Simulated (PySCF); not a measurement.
Geometry relaxation, with input and output: BSiNH2

The run: geometry relaxation of BSiNH2. Method and program: RKS PBE0-D4/def2-TZVP, density fitting (PySCF 2.14.0).

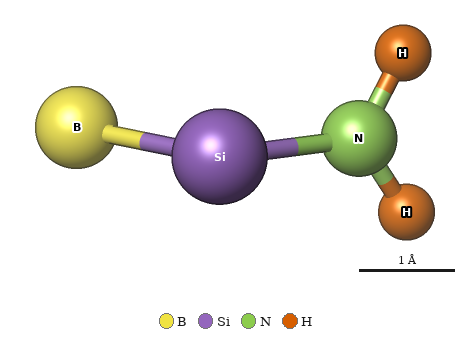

The structure as given in the input (ball-and-stick view, seen at a tilt).

**Input**
```python
import json, numpy as np
from pyscf import gto, scf, dft, mp, cc
EV, BOHR = 27.211386245988, 0.529177210903
mol = gto.M(atom="""
B 1.313388 -1.501369 1.138890
Si 0.987158 -0.492574 -0.480316
N -0.481257 0.418744 -0.281518
H -1.404041 0.091109 -0.585950
H -0.528282 1.342755 0.159343
""", basis="def2-tzvp", charge=0, spin=0, max_memory=4335, verbose=0)
def mean_field(mol, dm=None):
    mf = dft.RKS(mol, xc="pbe0").density_fit()
    mf.conv_tol = 1e-9; mf.grids.level = 4
    mf.kernel(dm0=dm)
    if not mf.converged: mf = mf.newton().run(mf.mo_coeff, mf.mo_occ)
    assert mf.converged
    return mf
def d4(mol):
    from pyscf.dispersion.dftd4 import DFTD4Dispersion
    real = gto.M(atom=[(mol.atom_pure_symbol(i), mol.atom_coord(i)) for i in range(5)], unit='B', charge=mol.charge, spin=None, basis='def2-svp', verbose=0)
    r = DFTD4Dispersion(real, xc="pbe0", atm=True).get_dispersion(grad=True); return r["energy"], r["gradient"]
def energy_and_gradient(mol, dm=None):
    mf = mean_field(mol, dm); e, g = d4(mol)
    return mf, (mf.e_tot + e) * EV, (mf.nuc_grad_method().kernel()[:5] + g) * EV / BOHR
out = {}
# rational-function steps on a BFGS-updated Hessian; the first Hessian (eV/A^2) comes from GFN2-xTB
H = np.load("h0.npy"); x = mol.atom_coords(unit="A").ravel(); dm = old = None; trust = 0.2; steps = []
for it in range(90):
    mol.set_geom_(x.reshape(-1, 3), unit="A"); mf, e, g = energy_and_gradient(mol, dm); g = g.ravel(); dm = mf.make_rdm1()
    print(f"relax step {it + 1}: E = {e:.6f} eV, largest force component {abs(g).max():.4f} eV/A", flush=True); steps.append([e, x.reshape(-1, 3).tolist(), (-g).reshape(-1, 3).tolist()])
    if abs(g).max() < 0.008: out['converged'] = True; break
    if old is not None:
        s, z = x - old[0], g - old[1]
        if s @ z > 1e-8: H = H + np.outer(z, z) / (s @ z) - np.outer(H @ s, H @ s) / (s @ H @ s)
        trust = max(0.03, trust / 2) if e > old[2] + 1e-4 else min(0.35, trust * 1.3)
    w, V = np.linalg.eigh(H); w = np.maximum(abs(w), 0.08); f = V.T @ g; M = np.diag(np.append(w, 0.0)); M[-1, :-1] = M[:-1, -1] = f
    dx = V @ (-f / (w - np.linalg.eigvalsh(M)[0])); big = np.linalg.norm(dx.reshape(-1, 3), axis=1).max(); dx *= min(1, trust / big)
    old = (x, g, e); x = x + dx
out.update(energy=e, forces=steps[-1][2], positions=steps[-1][1], steps=steps)
out['s2'] = mf.spin_square()[0]; out['nelec'] = mol.nelec
print(f"Total energy {out['energy']:.6f} eV, <S^2> {out['s2']:.4f}")
json.dump(out, open("out.json", "w"), default=float)
```

Run on 2 threads of Arm Neoverse V1, 23 GiB of memory available, shared host.

Launch command:
```bash
OMP_NUM_THREADS=2 python run.py
```

**Output**
```
relax step 1: E = -10066.155406 eV, largest force component 0.7543 eV/A
relax step 2: E = -10066.183621 eV, largest force component 0.0974 eV/A
relax step 3: E = -10066.185422 eV, largest force component 0.0382 eV/A
relax step 4: E = -10066.186808 eV, largest force component 0.0791 eV/A
relax step 5: E = -10066.189430 eV, largest force component 0.1450 eV/A
relax step 6: E = -10066.193450 eV, largest force component 0.3842 eV/A
relax step 7: E = -10066.201319 eV, largest force component 0.3061 eV/A
relax step 8: E = -10066.157666 eV, largest force component 1.5353 eV/A
relax step 9: E = -10066.236652 eV, largest force component 2.3179 eV/A
relax step 10: E = -10066.015799 eV, largest force component 2.9771 eV/A
relax step 11: E = -10066.223939 eV, largest force component 1.5362 eV/A
relax step 12: E = -10066.309478 eV, largest force component 0.8689 eV/A
relax step 13: E = -10066.229143 eV, largest force component 2.6293 eV/A
relax step 14: E = -10066.331547 eV, largest force component 0.9524 eV/A
relax step 15: E = -10066.379937 eV, largest force component 0.6194 eV/A
relax step 16: E = -10066.396908 eV, largest force component 0.7089 eV/A
relax step 17: E = -10066.431420 eV, largest force component 0.6577 eV/A
relax step 18: E = -10066.456195 eV, largest force component 0.4602 eV/A
relax step 19: E = -10066.508238 eV, largest force component 0.4273 eV/A
relax step 20: E = -10066.526354 eV, largest force component 0.7447 eV/A
relax step 21: E = -10066.552395 eV, largest force component 0.5658 eV/A
relax step 22: E = -10066.560257 eV, largest force component 0.1494 eV/A
relax step 23: E = -10066.561579 eV, largest force component 0.2311 eV/A
relax step 24: E = -10066.561653 eV, largest force component 0.1084 eV/A
relax step 25: E = -10066.562653 eV, largest force component 0.0541 eV/A
relax step 26: E = -10066.562484 eV, largest force component 0.1375 eV/A
relax step 27: E = -10066.563099 eV, largest force component 0.0394 eV/A
relax step 28: E = -10066.563146 eV, largest force component 0.0098 eV/A
relax step 29: E = -10066.563155 eV, largest force component 0.0048 eV/A
```

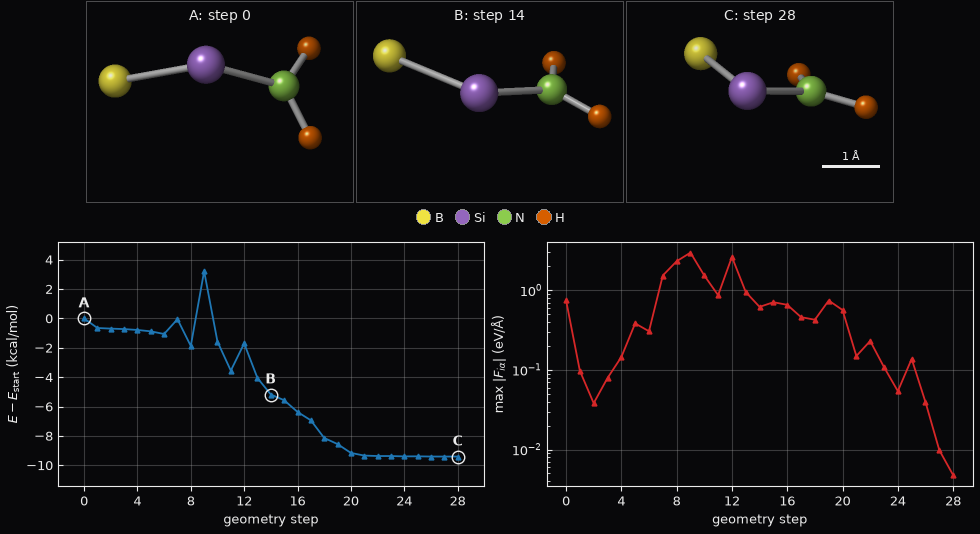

Frames of the relaxation (ball-and-stick view, seen at a tilt) above the curves, on which the letters mark them (the first geometry is step 0 here and step 1 in the log).

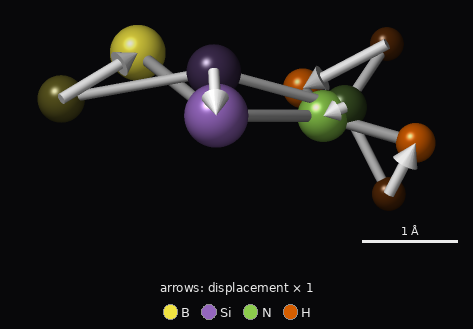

Start (faint) and end (solid) with the displacements as white arrows, at true length (ball-and-stick view, seen at a tilt). The two geometries are laid on each other by the best rigid fit. H5 moves most after the best rigid fit: 1.03 Å. By element the largest moves are H 1.03 Å, B 1.02 Å, Si 0.61 Å, N 0.26 Å. Among the contacts that change: B1–Si2 1.935 → 2.109 Å, N3–H5 1.025 → 1.048 Å, Si2–N3 1.740 → 1.725 Å, N3–H4 1.025 → 1.013 Å. Among the angles that change: B1–Si2–N3 108.6° → 66.6°, H4–N3–H5 112.0° → 108.9°, Si2–N3–H4 123.9° → 126.0°. The energy falls by 9.40 kcal/mol in 28 geometry steps. Largest force component: 0.75 eV/Å at the start, 0.0048 eV/Å at the end. (Atoms are counted from 1 in the order of the input.)

```
Total energy -10066.563155 eV, <S^2> 0.0000
```

**Trajectory as extended XYZ (Å, eV, eV/Å), 29 frames, from step=1 to step=29**
```
5
Properties=species:S:1:pos:R:3:forces:R:3 step=1 energy=-10066.15541
B     1.3134   -1.5014    1.1389    0.0135   0.0422  -0.0730
Si    0.9872   -0.4926   -0.4803   -0.7543   0.3983   0.1928
N    -0.4813    0.4187   -0.2815   -0.0180   0.0067  -0.0145
H    -1.4040    0.0911   -0.5859    0.6878   0.2059   0.1894
H    -0.5283    1.3428    0.1593    0.0710  -0.6536  -0.2948
5
Properties=species:S:1:pos:R:3:forces:R:3 step=2 energy=-10066.18362
B     1.3142   -1.4947    1.1334    0.0372  -0.0340   0.0500
Si    0.9552   -0.4840   -0.4659   -0.0148   0.0094  -0.0516
N    -0.4783    0.4246   -0.2983    0.0933  -0.0627   0.0414
H    -1.3840    0.0903   -0.5807   -0.0974  -0.0107  -0.0668
H    -0.5197    1.3189    0.1606   -0.0181   0.0973   0.0270
5
Properties=species:S:1:pos:R:3:forces:R:3 step=3 energy=-10066.18542
B     1.3324   -1.4984    1.1295    0.0299   0.0016  -0.0053
Si    0.9499   -0.4880   -0.4716   -0.0066  -0.0382   0.0241
N    -0.4837    0.4140   -0.2774   -0.0067   0.0111  -0.0242
H    -1.3885    0.0987   -0.5905   -0.0108   0.0001  -0.0224
H    -0.5210    1.3215    0.1588   -0.0056   0.0249   0.0276
5
Properties=species:S:1:pos:R:3:forces:R:3 step=4 energy=-10066.18681
B     1.3536   -1.5074    1.1324    0.0165   0.0173  -0.0099
Si    0.9399   -0.5008   -0.4661   -0.0298  -0.0268   0.0191
N    -0.4871    0.4136   -0.2775   -0.0684   0.0434  -0.0110
H    -1.3933    0.1109   -0.6056    0.0791   0.0234   0.0057
H    -0.5208    1.3212    0.1632    0.0027  -0.0576  -0.0040
5
Properties=species:S:1:pos:R:3:forces:R:3 step=5 energy=-10066.18943
B     1.4181   -1.5057    1.1418   -0.0182   0.0685  -0.0445
Si    0.9053   -0.5404   -0.4649   -0.0436  -0.0408   0.0298
N    -0.4993    0.4081   -0.2767   -0.0845   0.0393  -0.0044
H    -1.4073    0.1366   -0.6312    0.1450   0.0416   0.0279
H    -0.5164    1.3134    0.1722    0.0010  -0.1085  -0.0089
5
Properties=species:S:1:pos:R:3:forces:R:3 step=6 energy=-10066.19345
B     1.5276   -1.4736    1.1715   -0.0898   0.1640  -0.1314
Si    0.8346   -0.6243   -0.4680   -0.0868  -0.0609   0.0796
N    -0.5208    0.3966   -0.2797   -0.1825   0.0058  -0.0451
H    -1.4297    0.1896   -0.6887    0.3842   0.1050   0.1336
H    -0.5054    1.2901    0.1974   -0.0253  -0.2137  -0.0363
5
Properties=species:S:1:pos:R:3:forces:R:3 step=7 energy=-10066.20132
B     1.6102   -1.4053    1.2085   -0.1494   0.2223  -0.2114
Si    0.7814   -0.6885   -0.4730   -0.0975  -0.0642   0.1326
N    -0.5355    0.3867   -0.2936   -0.0135  -0.0094   0.0603
H    -1.4384    0.2107   -0.7248    0.3061   0.1188   0.0901
H    -0.5086    1.2633    0.2158   -0.0460  -0.2673  -0.0713
5
Properties=species:S:1:pos:R:3:forces:R:3 step=8 energy=-10066.15767
B     1.7305   -1.2449    1.2826   -0.0834   0.1783   0.0260
Si    0.6320   -0.8664   -0.4743   -0.5010   0.3541  -0.1944
N    -0.5448    0.3949   -0.3347   -0.1806   0.3273   0.6851
H    -1.3906    0.3612   -0.9478    1.1546   0.4203   1.0189
H    -0.5232    1.1416    0.4144   -0.3895  -1.2805  -1.5353
5
Properties=species:S:1:pos:R:3:forces:R:3 step=9 energy=-10066.23665
B     1.6999   -1.0729    1.2932   -0.0959   0.1973  -0.1137
Si    0.5892   -0.9356   -0.5423   -0.3766   0.4188   0.0800
N    -0.5249    0.3827   -0.3445    2.3179  -0.2422   1.6651
H    -1.3631    0.3082   -0.8265   -1.7443   0.2418  -1.0295
H    -0.5036    1.1274    0.3629   -0.1016  -0.6157  -0.6018
5
Properties=species:S:1:pos:R:3:forces:R:3 step=10 energy=-10066.01580
B     1.8012   -0.9622    1.3918   -0.3598   0.1973  -0.6079
Si    0.5622   -0.9854   -0.5247    0.4514  -0.4014   0.6608
N    -0.5602    0.2523   -0.1981   -2.4805  -1.3434  -2.9771
H    -1.3999    0.3275   -0.8660    1.6941  -0.5755   1.2272
H    -0.4976    1.1521    0.1369    0.6950   2.1234   1.6973
5
Properties=species:S:1:pos:R:3:forces:R:3 step=11 energy=-10066.22394
B     1.7064   -1.0123    1.3540   -0.1726   0.2007  -0.3563
Si    0.5984   -0.9455   -0.5255    0.3009  -0.4608   0.3277
N    -0.5430    0.2793   -0.2459   -1.3803  -0.6706  -1.5362
H    -1.4035    0.3093   -0.8224    0.8863  -0.2027   0.4506
H    -0.4534    1.1569    0.1803    0.3656   1.1335   1.1141
5
Properties=species:S:1:pos:R:3:forces:R:3 step=12 energy=-10066.30948
B     1.7251   -0.9103    1.3672   -0.3492   0.1488  -0.5873
Si    0.5138   -1.0617   -0.5602   -0.2083   0.4755   0.6021
N    -0.5362    0.3061   -0.3186    0.8689  -0.5355   0.2810
H    -1.3885    0.3533   -0.8441   -0.1950   0.2217  -0.2307
H    -0.4105    1.1041    0.2964   -0.1164  -0.3105  -0.0647
5
Properties=species:S:1:pos:R:3:forces:R:3 step=13 energy=-10066.22914
B     1.6445   -0.9510    1.2555    0.1929   0.1196   0.4229
Si    0.5973   -0.9246   -0.5476    0.1548  -0.4796  -0.6013
N    -0.5238    0.3234   -0.3266    1.5591   1.1258   2.6293
H    -1.3159    0.3125   -0.8935   -1.5367   0.4798  -0.8196
H    -0.5003    1.0403    0.4540   -0.3701  -1.2457  -1.6313
5
Properties=species:S:1:pos:R:3:forces:R:3 step=14 energy=-10066.33155
B     1.5938   -0.9707    1.2725    0.1936   0.1290   0.3935
Si    0.5805   -0.9706   -0.5512   -0.1458  -0.2008  -0.4656
N    -0.5114    0.3153   -0.2995    0.8289   0.3156   0.9524
H    -1.3242    0.3566   -0.8682   -0.6511   0.3309  -0.3400
H    -0.4375    1.0733    0.3892   -0.2253  -0.5745  -0.5399
5
Properties=species:S:1:pos:R:3:forces:R:3 step=15 energy=-10066.37994
B     1.6559   -0.8673    1.3052   -0.0888   0.1532  -0.1345
Si    0.5505   -1.0034   -0.5712    0.2553  -0.4085   0.0120
N    -0.5208    0.2871   -0.2999    0.4226   0.2928   0.6194
H    -1.3353    0.3531   -0.8717   -0.4429   0.2923  -0.2902
H    -0.4500    1.0400    0.3817   -0.1458  -0.3296  -0.2067
5
Properties=species:S:1:pos:R:3:forces:R:3 step=16 energy=-10066.39691
B     1.5737   -0.8509    1.2920   -0.2237   0.1009  -0.3954
Si    0.4723   -1.1340   -0.6279   -0.3556   0.7089   0.5173
N    -0.4812    0.2940   -0.2859   -0.1244  -0.3749  -0.3749
H    -1.3224    0.4907   -0.8424    0.6878  -0.0885   0.3257
H    -0.3436    1.0237    0.4106    0.0156  -0.3467  -0.0728
5
Properties=species:S:1:pos:R:3:forces:R:3 step=17 energy=-10066.43142
B     1.4948   -0.7271    1.3956   -0.1791   0.0635  -0.3736
Si    0.5185   -1.1170   -0.5638    0.1345  -0.0520   0.3095
N    -0.4672    0.2637   -0.3196   -0.3151  -0.4550  -0.6577
H    -1.2620    0.4374   -0.9291    0.2894   0.0180   0.1107
H    -0.3890    0.9828    0.3652    0.0701   0.4254   0.6115
5
Properties=species:S:1:pos:R:3:forces:R:3 step=18 energy=-10066.45620
B     1.5333   -0.7347    1.2247   -0.0340   0.1347  -0.0222
Si    0.5106   -1.0646   -0.6513    0.2668  -0.4602  -0.0753
N    -0.4842    0.2550   -0.2520   -0.2271   0.2567  -0.0919
H    -1.2783    0.4499   -0.8459    0.0060   0.1645   0.0752
H    -0.3916    0.9498    0.4785   -0.0117  -0.0958   0.1139
5
Properties=species:S:1:pos:R:3:forces:R:3 step=19 energy=-10066.50824
B     1.4192   -0.6129    1.1520   -0.1259   0.0687  -0.1504
Si    0.4798   -1.1178   -0.7267    0.2059  -0.1728   0.1319
N    -0.4522    0.2331   -0.2327   -0.1750   0.4273   0.1559
H    -1.2336    0.5244   -0.8140    0.1557   0.1035   0.2679
H    -0.3334    0.8590    0.5803   -0.0605  -0.4265  -0.4050
5
Properties=species:S:1:pos:R:3:forces:R:3 step=20 energy=-10066.52635
B     1.1142   -0.4464    1.1107   -0.1038  -0.1972  -0.3925
Si    0.4627   -1.2284   -0.7916    0.0419   0.5013   0.6505
N    -0.3644    0.2005   -0.2417   -0.6725   0.2068  -0.5898
H    -1.1372    0.6480   -0.7725    0.7447  -0.3158   0.6194
H    -0.2000    0.7295    0.6618   -0.0103  -0.1952  -0.2881
5
Properties=species:S:1:pos:R:3:forces:R:3 step=21 energy=-10066.55240
B     1.1407   -0.5097    1.1594   -0.0229   0.0975   0.0251
Si    0.4969   -1.2006   -0.7275   -0.0708   0.0521  -0.0863
N    -0.3708    0.2260   -0.2831    0.2106  -0.0404   0.5658
H    -1.1516    0.6096   -0.7927   -0.0962   0.1180  -0.1461
H    -0.2374    0.7658    0.6070   -0.0201  -0.2274  -0.3585
5
Properties=species:S:1:pos:R:3:forces:R:3 step=22 energy=-10066.56026
B     1.1404   -0.4712    1.1365    0.0037   0.0054  -0.0295
Si    0.4989   -1.1954   -0.7443    0.0937  -0.0837   0.0287
N    -0.3754    0.2052   -0.2593   -0.1494   0.0362  -0.0570
H    -1.1438    0.6037   -0.7858    0.0156   0.0534   0.0055
H    -0.2379    0.7502    0.6143    0.0368  -0.0114   0.0521
5
Properties=species:S:1:pos:R:3:forces:R:3 step=23 energy=-10066.56158
B     1.1226   -0.4592    1.1133    0.0184   0.0179   0.0236
Si    0.4977   -1.2025   -0.7552    0.0309  -0.0395  -0.0166
N    -0.3715    0.1999   -0.2574   -0.2311   0.0784  -0.1166
H    -1.1412    0.6226   -0.7729    0.1718  -0.0423   0.1162
H    -0.2198    0.7302    0.6311    0.0105  -0.0146  -0.0068
5
Properties=species:S:1:pos:R:3:forces:R:3 step=24 energy=-10066.56165
B     1.1044   -0.4278    1.1162   -0.0045  -0.0445  -0.0636
Si    0.5037   -1.2122   -0.7535    0.0497   0.0338   0.0707
N    -0.3666    0.1945   -0.2667   -0.0327  -0.1084  -0.0170
H    -1.1297    0.6237   -0.7766    0.0063   0.0611   0.0217
H    -0.2151    0.7104    0.6359   -0.0184   0.0580  -0.0119
5
Properties=species:S:1:pos:R:3:forces:R:3 step=25 energy=-10066.56265
B     1.1363   -0.4393    1.0931    0.0100   0.0054   0.0202
Si    0.5030   -1.2030   -0.7643    0.0046   0.0155  -0.0016
N    -0.3750    0.1926   -0.2559   -0.0189  -0.0541   0.0120
H    -1.1423    0.6203   -0.7602   -0.0093   0.0396  -0.0041
H    -0.2196    0.7145    0.6401    0.0139  -0.0064  -0.0266
5
Properties=species:S:1:pos:R:3:forces:R:3 step=26 energy=-10066.56248
B     1.1491   -0.4413    1.1038   -0.0003   0.0176   0.0066
Si    0.5080   -1.2012   -0.7558    0.0352  -0.0867  -0.0587
N    -0.3798    0.1869   -0.2604   -0.1375   0.1146  -0.0095
H    -1.1495    0.6187   -0.7642    0.1056  -0.0566   0.0446
H    -0.2169    0.7175    0.6260   -0.0027   0.0111   0.0170
5
Properties=species:S:1:pos:R:3:forces:R:3 step=27 energy=-10066.56310
B     1.1524   -0.4338    1.0874    0.0029   0.0046   0.0080
Si    0.5072   -1.2011   -0.7666    0.0058  -0.0094  -0.0116
N    -0.3802    0.1855   -0.2543   -0.0394   0.0068  -0.0109
H    -1.1483    0.6188   -0.7551    0.0246  -0.0060   0.0109
H    -0.2160    0.7112    0.6366    0.0063   0.0040   0.0036
5
Properties=species:S:1:pos:R:3:forces:R:3 step=28 energy=-10066.56315
B     1.1581   -0.4302    1.0821    0.0005   0.0012   0.0034
Si    0.5086   -1.2002   -0.7699    0.0007   0.0008  -0.0028
N    -0.3817    0.1831   -0.2526   -0.0098  -0.0039  -0.0029
H    -1.1494    0.6179   -0.7517    0.0055   0.0002   0.0029
H    -0.2146    0.7085    0.6384    0.0033   0.0016  -0.0007
5
Properties=species:S:1:pos:R:3:forces:R:3 step=29 energy=-10066.56315
B     1.1606   -0.4287    1.0800   -0.0002  -0.0003   0.0002
Si    0.5100   -1.2000   -0.7714   -0.0013   0.0027   0.0006
N    -0.3819    0.1816   -0.2520    0.0004  -0.0048  -0.0037
H    -1.1497    0.6173   -0.7499    0.0005  -0.0001   0.0006
H    -0.2127    0.7073    0.6386    0.0008   0.0025   0.0023
```

**Summary**

```json
{"quantity": "outcome", "value": "converged"}
{"quantity": "total energy", "value": "−10066.5632 eV"}
{"quantity": "largest force (length of the vector) at the end", "value": "0.006 eV/Å"}
{"quantity": "wall time", "value": "3.3 min (CPU time 6.3 min)"}
{"quantity": "peak memory", "value": "1.1 GiB"}
```
